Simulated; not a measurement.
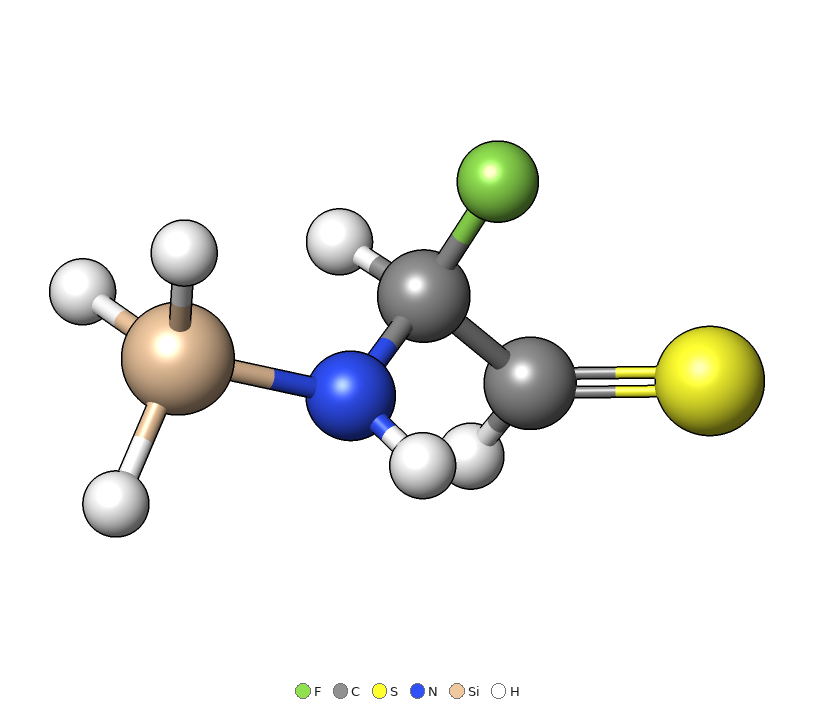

The picture comes from a calculation with the program.

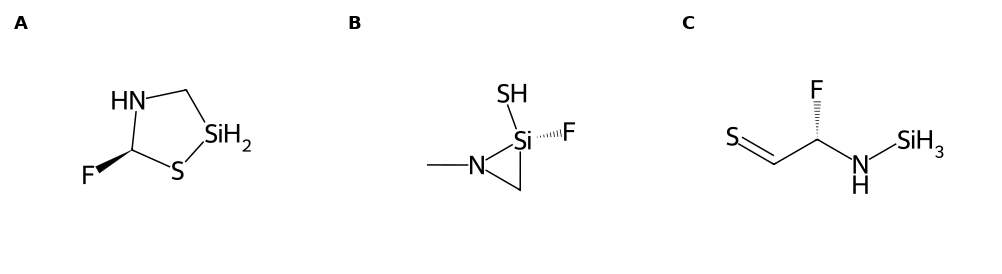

> The first picture shows one of the molecules drawn in the second. Which?

C, `F[C@@H](C=S)N[SiH3]`.

Cost: 3 timed runs behind this took 21 to 56 s of wall time each, on 2 threads of AMD EPYC 7R13, plus one NVIDIA H100 GPU for 2 of the runs. Shared hosts and GPUs; development build.
